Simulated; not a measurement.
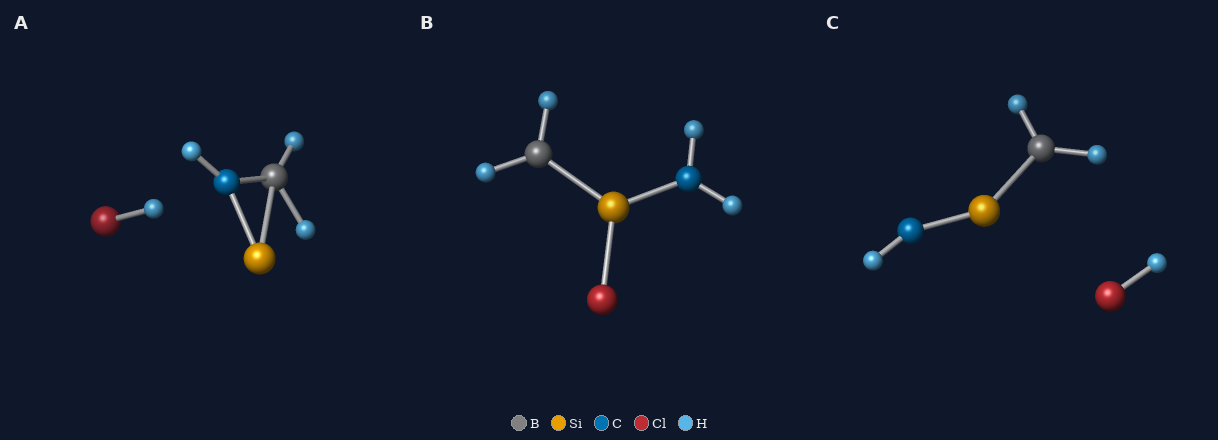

3 stationary structures of one formula. Geometries: PBE0-D4/def2-TZVP. Electronic energies: RHF-CCSD(T) (frozen core)/def2-TZVPP, without zero-point energy. No frequency run is at hand to confirm each as a minimum. Each is one conformer, not always the lowest.

Which structure is the most stable?

B is lowest (Cs); A lies 66.2 kJ/mol above it (C1), C lies 342.2 kJ/mol above it (Cs).

Cost: 3 timed runs behind this (CCSD(T)/def2-TZVPP; inputs of 8 atoms) took 59 to 62 s of wall time each, on 2 threads of Arm Neoverse V2. The hosts were shared, so the times are rough. The program was a development build.
